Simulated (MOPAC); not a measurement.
# PM6-ORG (COSMO benzene) run of C2HFOS (SMILES Fc1cso1)

What is the vertical singlet–triplet gap of C2HFOS at PM6-ORG (COSMO benzene)? 

Program for the calculation: MOPAC 23.2.5.

7 further runs of the same task are left out: 4 that didn't finish, 3 set aside as unsound or not needed.

## 1. The system as given

C2HFOS has 6 atoms, charge 0, and is taken as a singlet. As SMILES, `Fc1cso1`. The shape is that of a GFN2-xTB optimisation.

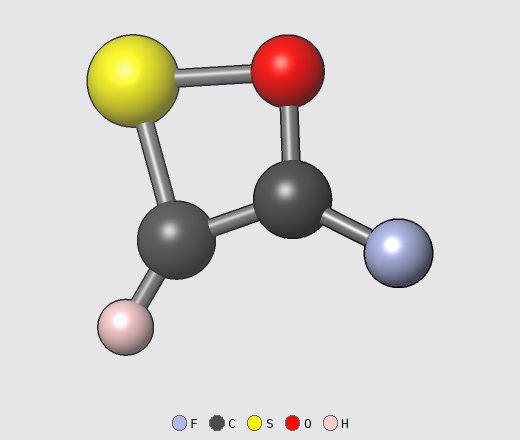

Viewed from a chosen angle; fluorine light blue, carbon dark grey, sulfur yellow, oxygen red, hydrogen pink.

## 2. A single-point energy at PM6-ORG (COSMO benzene)

File job.mop:

```
PM6-ORG MULLIK EPS=2.27 1SCF AUX(PRECISION=6) T=10M THREADS=1
C2HFOS

F      1.288500    -1.402650     0.231380
C      0.412550    -0.469020    -0.084790
C     -0.314120     0.425090     0.590190
S     -0.993910     0.982900    -0.946800
O      0.076720    -0.264720    -1.388090
H     -0.469730     0.728400     1.598120
```

Launch:

```bash
mopac job.mop
```

job.out:

```text
MOPAC v23.2.5
PM6-ORG CALCULATION RESULTS
[...]
           Empirical Formula: C2 H O F S  =     6 atoms
      MOLECULAR POINT GROUP   :   Cs
[...]
     SCF FIELD WAS ACHIEVED
[...]
          FINAL HEAT OF FORMATION =        -20.66266 KCAL/MOL =     -86.45256 KJ/MOL
          VAN DER WAALS AREA      =        103.35 SQUARE ANGSTROMS
          DIELECTRIC ENERGY       =         -0.05818 EV
          COSMO AREA              =        103.35 SQUARE ANGSTROMS
          COSMO VOLUME            =         88.96 CUBIC ANGSTROMS
          IONIZATION POTENTIAL    =          8.697392 EV
          HOMO LUMO ENERGIES (EV) =         -8.697 -1.247
          NO. OF FILLED LEVELS    =         14
          MOLECULAR WEIGHT        =         92.0877         POINT GROUP:  Cs
[...]
                             CARTESIAN COORDINATES
   1    F        1.288500000    -1.402650000     0.231380000
   2    C        0.412550000    -0.469020000    -0.084790000
   3    C       -0.314120000     0.425090000     0.590190000
   4    S       -0.993910000     0.982900000    -0.946800000
   5    O        0.076720000    -0.264720000    -1.388090000
   6    H       -0.469730000     0.728400000     1.598120000
           Empirical Formula: C2 H O F S  =     6 atoms
      MOLECULAR POINT GROUP   :   Cs
[...]
              NET ATOMIC CHARGES AND DIPOLE CONTRIBUTIONS
  ATOM NO.   TYPE          CHARGE      No. of ELECS.   s-Pop       p-Pop       d-Pop
    1          F          -0.175577        7.1756     1.97673     5.19885
    2          C           0.490113        3.5099     1.01146     2.49843
    3          C          -0.324619        4.3246     1.06548     3.25914
    4          S           0.395520        5.6045     1.94132     3.55591     0.10725
    5          O          -0.518572        6.5186     1.93835     4.58022
    6          H           0.133134        0.8669     0.86687
 DIPOLE           X         Y         Z       TOTAL
 POINT-CHG.    -2.005     2.408     1.366     3.419
 HYBRID         0.643    -0.724    -0.075     0.971
 SUM           -1.363     1.685     1.290     2.522
[...]
 * JOB ENDED NORMALLY *
[...]
```

Wall time 0.04 s (1 thread of Arm Neoverse N1, shared host).

## 3. The triplet

File c2hfos.mop:

```
PM6-ORG OPEN(2,2) 1SCF EPS=2.27 MULLIK TRIPLET AUX(PRECISION=6) THREADS=1
job C2HFOS

F      1.288500    -1.402650     0.231380
C      0.412550    -0.469020    -0.084790
C     -0.314120     0.425090     0.590190
S     -0.993910     0.982900    -0.946800
O      0.076720    -0.264720    -1.388090
H     -0.469730     0.728400     1.598120
```

Launch:

```bash
mopac c2hfos.mop
```

c2hfos.out:

```text
MOPAC v23.2.5
PM6-ORG CALCULATION RESULTS
[...]
           Empirical Formula: C2 H O F S  =     6 atoms
      MOLECULAR POINT GROUP   :   Cs
[...]
     SCF FIELD WAS ACHIEVED
[...]
          FINAL HEAT OF FORMATION =          2.82270 KCAL/MOL =      11.81017 KJ/MOL
          VAN DER WAALS AREA      =        103.35 SQUARE ANGSTROMS
          DIELECTRIC ENERGY       =         -0.10724 EV
          COSMO AREA              =        103.35 SQUARE ANGSTROMS
          COSMO VOLUME            =         88.96 CUBIC ANGSTROMS
          NO. OF FILLED LEVELS    =         13
[...]
                             CARTESIAN COORDINATES
   1    F        1.288500000    -1.402650000     0.231380000
   2    C        0.412550000    -0.469020000    -0.084790000
   3    C       -0.314120000     0.425090000     0.590190000
   4    S       -0.993910000     0.982900000    -0.946800000
   5    O        0.076720000    -0.264720000    -1.388090000
   6    H       -0.469730000     0.728400000     1.598120000
           Empirical Formula: C2 H O F S  =     6 atoms
      MOLECULAR POINT GROUP   :   Cs
[...]
              NET ATOMIC CHARGES AND DIPOLE CONTRIBUTIONS
  ATOM NO.   TYPE          CHARGE      No. of ELECS.   s-Pop       p-Pop       d-Pop
    1          F          -0.180368        7.1804     1.97671     5.20366
    2          C           0.592261        3.4077     1.03487     2.37287
    3          C          -0.380714        4.3807     1.07800     3.30272
    4          S           0.500421        5.4996     1.93447     3.37028     0.19483
    5          O          -0.663721        6.6637     1.94952     4.71420
    6          H           0.132121        0.8679     0.86788
 DIPOLE           X         Y         Z       TOTAL
 POINT-CHG.    -2.300     2.772     1.643     3.959
 HYBRID         1.026    -1.127     0.107     1.528
 SUM           -1.274     1.645     1.750     2.718
[...]
 * JOB ENDED NORMALLY *
[...]
```

It took 0.06 s on 1 thread of Arm Neoverse N1, shared host.

## 4. Summary of results

Level: PM6-ORG (COSMO benzene).

```
                                        quantity           value
                          singlet: dipole moment          2.52 D
                            singlet: HOMO energy        -8.70 eV
                            singlet: LUMO energy        -1.25 eV
                          singlet: HOMO–LUMO gap         7.45 eV
                      singlet: heat of formation  -20.7 kcal/mol
                          triplet: dipole moment          2.72 D
                      triplet: heat of formation    2.8 kcal/mol
vertical energy of the triplet above the singlet        1.018 eV
```

At this shape the triplet lies 1.02 eV (23 kcal/mol) above the singlet. Mulliken charges (triplet) run from -0.69 on O5 to +0.63 on C2.
